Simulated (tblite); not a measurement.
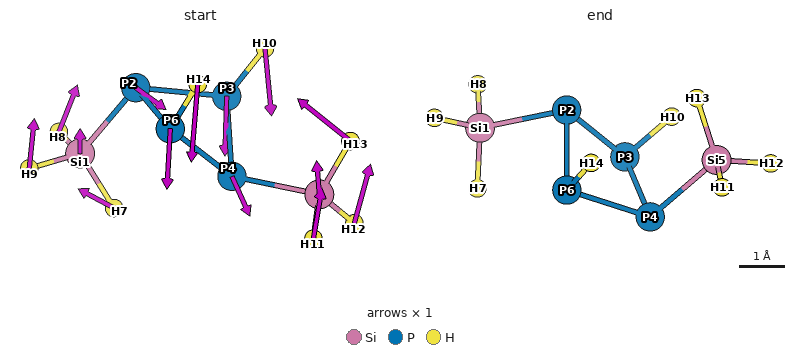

The structure of Si2P4H8 before (left) and after (right) a relaxation, at one scale. The purple arrows give the displacements, at their true length.

A ball-and-stick model, seen at a tilt.

Level of theory: GFN2-xTB geometry optimisation, gas phase in tblite 0.8.0. 

> Summarise the run.

H14 moves most after the best rigid fit: 1.79 Å. Largest moves by element: H 1.79 Å, P 1.45 Å, Si 0.80 Å. Near-neighbour distances that change, for instance: P4–Si5 2.190 → 2.266 Å, P3–H10 1.452 → 1.398 Å, P6–H14 1.442 → 1.398 Å, Si1–P2 2.219 → 2.262 Å. Among the angles between lasting bonds that change: P2–P3–H10 112.7° → 95.5°, P4–P6–H14 114.5° → 98.6°, P3–P4–Si5 115.2° → 101.0°. Among other motions, torsion angles change about P4–P6 by about 55°, P2–P6 by about 40°, P2–P3 by about 40°. The energy falls by 115.4 kJ/mol in 104 geometry steps.

The GFN2-xTB geometry optimisation behind this (14 atoms in its input) took 1.1 s of wall time on one thread of Arm Neoverse V1, with a peak memory of 0.18 GiB. The host was shared with other jobs, which can slow a run.
